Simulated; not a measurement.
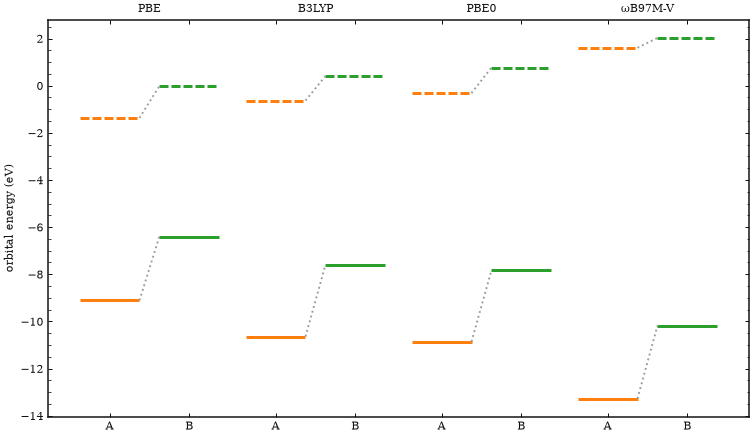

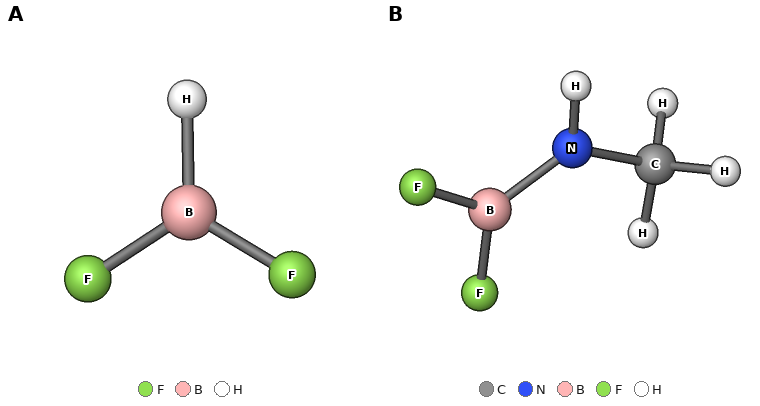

One change: A, BHF₂ (SMILES FBF), becomes B, CH₄BF₂N (SMILES CNB(F)F). H on B is replaced by CH₄N (bound through N). HOMO (solid) and LUMO (dashed) computed in def2-TZVPP at PBE0-D4/def2-TZVP geometries, both minima by their frequencies, gas phase. Empty levels above zero depend strongly on the basis.

Question: What does the change do to HOMO and LUMO?

Answer: PBE: the HOMO rises by 2.71 eV, the LUMO rises by 1.35 eV, and the separation goes from 7.74 to 6.38 eV. B3LYP: the HOMO rises by 3.03 eV, the LUMO rises by 1.04 eV, and the separation goes from 10.01 to 8.02 eV. PBE0: the HOMO rises by 3.02 eV, the LUMO rises by 1.09 eV, and the separation goes from 10.54 to 8.61 eV. ωB97M-V: the HOMO rises by 3.09 eV, the LUMO rises by 0.42 eV, and the separation goes from 14.88 to 12.20 eV.

Question: Do the functionals agree on the effect?

Answer: They agree on the direction for both levels; the HOMO shift lies between 2.71 and 3.09 eV and the LUMO shift between 0.42 and 1.35 eV, while the separations themselves differ by up to 7.1 eV between functionals.

Note: one conformer of each flexible molecule.
